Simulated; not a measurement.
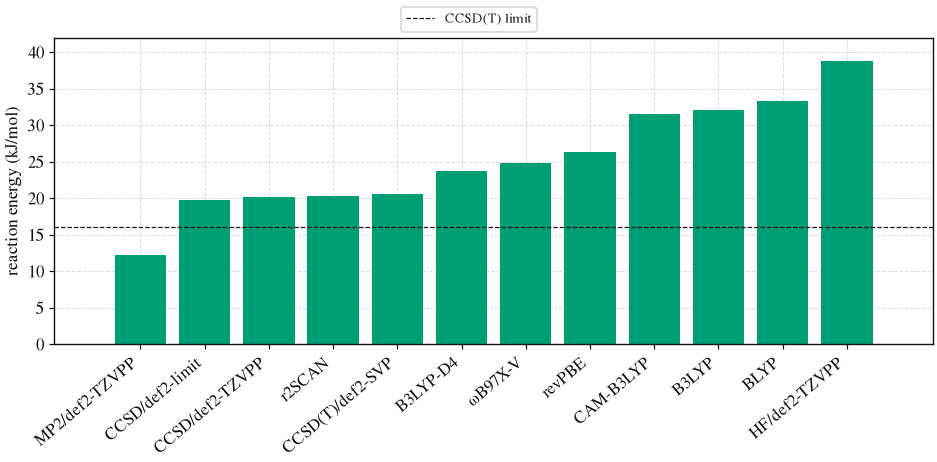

Electronic reaction energy of CH₃ClGeS (C[S][Ge][Cl]) [singlet] + CH₄S (CS) → C₂H₆GeS₂ (C[S][Ge][S]C) [singlet] + HCl (Cl) (SMILES in brackets) at several levels (functionals in def2-TZVPP unless a basis is named), isolated molecules at PBE0-D4 triple-zeta geometries, minima by their frequencies, no zero-point or thermal terms. The line is frozen-core CCSD(T) at the basis limit (MP2 extrapolated from triple and quadruple zeta, plus CCSD(T) less MP2 in a smaller set). No dispersion term is added to r2SCAN, revPBE, CAM-B3LYP, B3LYP and BLYP. The distance of MP2/def2-TZVPP, CCSD/def2-TZVPP and CCSD(T)/def2-SVP to the limit includes basis error.

**What range do the values span, the line included?**

From 12.2 kJ/mol (MP2/def2-TZVPP) to 38.8 kJ/mol (HF/def2-TZVPP).

**Give the values.**

| level | kJ/mol | less CCSD(T) limit |
| --- | --- | --- |
| MP2/def2-TZVPP | 12.2 | −3.8 |
| CCSD/def2-limit | 19.7 | 3.8 |
| CCSD/def2-TZVPP | 20.1 | 4.1 |
| r2SCAN | 20.2 | 4.2 |
| CCSD(T)/def2-SVP | 20.5 | 4.5 |
| B3LYP-D4 | 23.6 | 7.6 |
| ωB97X-V | 24.9 | 8.9 |
| revPBE | 26.3 | 10.3 |
| CAM-B3LYP | 31.5 | 15.5 |
| B3LYP | 32.1 | 16.1 |
| BLYP | 33.3 | 17.3 |
| HF/def2-TZVPP | 38.8 | 22.8 |
| CCSD(T) limit | 16.0 | 0.0 |

Caveats: no scalar relativity up to krypton; outer-core shells are correlated without core-valence functions, which makes the correlated values less sure; one conformer of each flexible molecule.
